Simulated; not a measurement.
# Transmission: two Ag atoms in an Au chain

The transmission of two Ag atoms in an Au chain, at zero bias (PBE). The grey steps count the channels that the perfect lead has open at each energy, the most that could pass. Where they leave the plot they lie above its upper end. Spin–orbit coupling is left out. Both spins are treated alike.

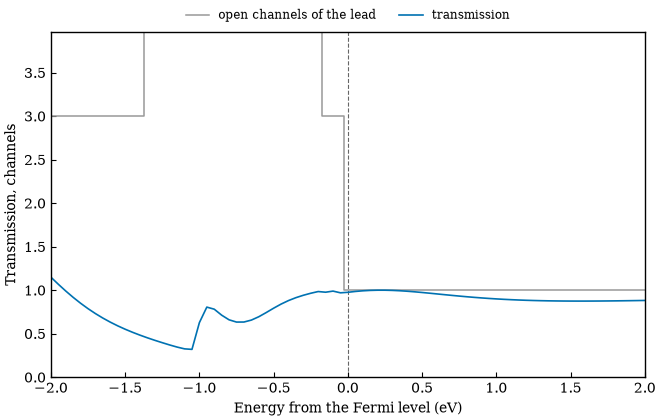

At the Fermi level the lead offers one channel for each spin, of which 0.976 gets through. That makes a conductance of 0.976 G₀ (G₀ = 2e²/h). From 0.0 to 0.6 eV over 95 % of what the lead offers passes. The leads are straight, evenly spaced chains, which a free chain of such atoms needn't be.

Values given without a source come from calculations.

The run (SCF and transmission, PBE, AgAu5, 12 atoms, k-mesh 1×1×3, cutoff 420 eV) took 56 s on 4 threads of Arm Neoverse V2, shared host.
